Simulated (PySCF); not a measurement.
# Run report: C2H7FNSi (charge −1), NMR shielding calculation

C2H7FNSi, charge −1, SMILES CN(C)[SiH-]F, computed with GIAO PBE0/pcSseg-1 NMR shielding, non-relativistic, gas phase (PySCF 2.14.0).

The geometry comes from this level: GFN2-xTB. Figures and captions count atoms from 1; the log counts them from 0 in places.

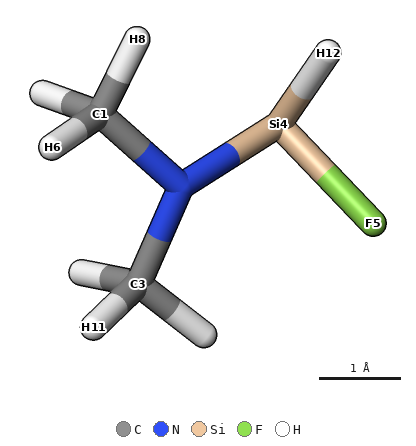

The structure (stick view, seen at a tilt; atoms are numbered from 1 in the order of the input). Bond lengths as drawn: C–H 1.09 to 1.12 Å, C–N 1.41 to 1.42 Å, F–Si 1.71 Å, H–Si 1.52 Å and N–Si 1.81 Å.

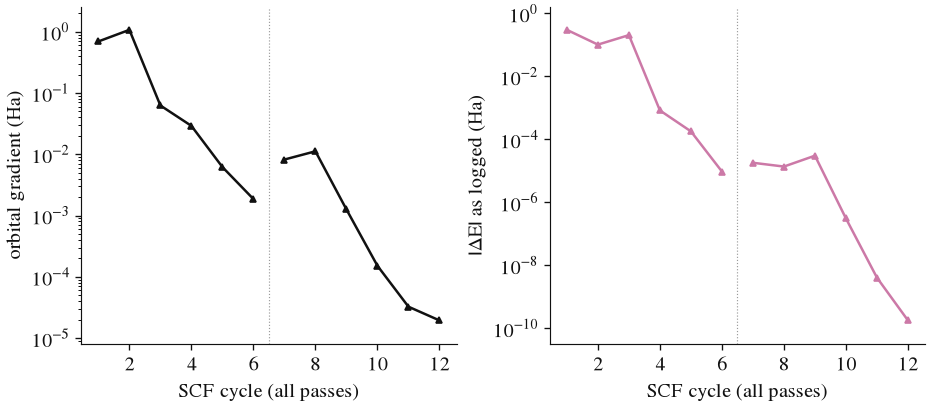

Convergence of the self-consistent field: orbital gradient and size of the energy change against the SCF cycle. The dotted line marks the change from a coarse to the final integration grid. The first 6 cycles use a coarse grid, the final grid takes over at cycle 7, and the field converges after 12 cycles in all.

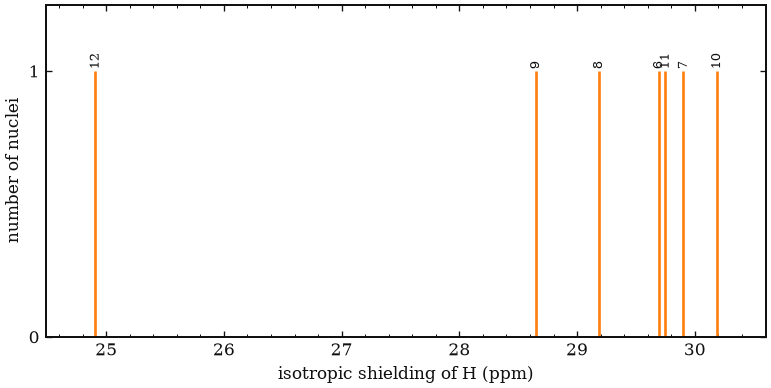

Isotropic shieldings of the hydrogen nuclei in this fixed geometry, labelled by atom number; shielding grows to the right, so chemical shift grows to the left. The least shielded is H12 (24.9 ppm), the most shielded H10 (30.2 ppm).

These pictures come from the run below.

Input
```
{"job": {"kind": "nmr", "xc": "PBE0", "basis": "pcSseg-1", "pop": false}, "charge": -1, "multiplicity": 1}
C     -0.389355     1.272271    -0.239833
N      0.105601     0.040506     0.242876
C     -0.883219    -0.972590     0.237926
Si     1.660457    -0.437338    -0.543001
F      2.080376    -1.648845     0.591492
H     -1.210555     1.656298     0.392573
H     -0.789867     1.207444    -1.279843
H      0.415879     2.007301    -0.246596
H     -0.437361    -1.906839     0.574837
H     -1.326489    -1.149017    -0.770756
H     -1.723149    -0.721145     0.912523
H      2.498880     0.651269     0.101777
```

The first line tells a small driver script what to run in PySCF; the rest is the geometry in Å.

Launched with:
```bash
OMP_NUM_THREADS=1 python <driver script> task.json out
```

The program's output
```
coarse grid: 10288 points
cycle   1  E = -524.0114353042  dE =  3.020e-01  |g| = 6.947e-01  |ddm| = 2.999e+00
cycle   2  E = -523.9087540203  dE =  1.027e-01  |g| = 1.074e+00  |ddm| = 2.407e+00
cycle   3  E = -524.1141245636  dE = -2.054e-01  |g| = 6.252e-02  |ddm| = 1.377e+00
cycle   4  E = -524.1149582313  dE = -8.337e-04  |g| = 2.906e-02  |ddm| = 1.044e-01
cycle   5  E = -524.1151385729  dE = -1.803e-04  |g| = 6.183e-03  |ddm| = 2.792e-02
cycle   6  E = -524.1151481479  dE = -9.575e-06  |g| = 1.858e-03  |ddm| = 1.002e-02
final grid: 94544 points
cycle   7  E = -524.1465794730  dE = -1.814e-05  |g| = 8.198e-03  |ddm| = 1.960e-02
cycle   8  E = -524.1465657125  dE =  1.376e-05  |g| = 1.118e-02  |ddm| = 2.023e-02
cycle   9  E = -524.1465961793  dE = -3.047e-05  |g| = 1.257e-03  |ddm| = 1.227e-02
cycle  10  E = -524.1465964885  dE = -3.092e-07  |g| = 1.510e-04  |ddm| = 1.074e-03
cycle  11  E = -524.1465964926  dE = -4.075e-09  |g| = 3.243e-05  |ddm| = 1.501e-04
cycle  12  E = -524.1465964928  dE = -1.787e-10  |g| = 1.937e-05  |ddm| = 6.354e-05
converged SCF energy = -524.1465964928

GIAO shielding tensors (ppm)
atom      isotropic    diamagn.    paramagn.     s11        s22        s33       span
  0 C      146.424     245.005     -98.581    114.120    134.982    190.170     76.050
  1 N      250.898     323.568     -72.671    211.750    255.960    284.983     73.233
  2 C      141.864     245.126    -103.263    111.657    135.056    178.878     67.220
  3 Si     260.586     877.117    -616.531     71.182    289.841    420.736    349.554
  4 F      393.327     475.055     -81.728    256.046    381.825    542.109    286.063
  5 H       29.692      30.119      -0.428     25.328     27.278     36.469     11.141
  6 H       29.903      29.430       0.473     25.715     28.473     35.522      9.807
  7 H       29.183      30.504      -1.322     25.069     26.617     35.862     10.793
  8 H       28.648      30.423      -1.775     23.463     28.005     34.476     11.012
  9 H       30.185      29.558       0.627     26.886     27.824     35.846      8.960
 10 H       29.749      30.262      -0.513     25.359     27.867     36.022     10.663
 11 H       24.906      31.322      -6.416     21.098     24.325     29.296      8.198
```

Key numbers

| quantity | value |
| --- | --- |
| outcome | converged |
| total energy | −524.146596 hartree |
| HOMO | 0.54 eV |
| LUMO | 5.40 eV |
| isotropic shielding, C | 141.9 to 146.4 ppm |
| isotropic shielding, N | 250.9 ppm |
| isotropic shielding, Si | 260.6 ppm |
| isotropic shielding, F | 393.3 ppm |
| isotropic shielding, H | 24.9 to 30.2 ppm |
| hardware | 1 CPU thread, shared host |
| wall time | 7.9 s |
| peak memory | 0.63 GiB |

Remarks

The highest filled orbital lies above zero: either the extra electron isn't bound at this level, or the self-interaction error of the functional lifts the level.

Hardware: one thread of Arm Neoverse V1. The machine was shared with other jobs.
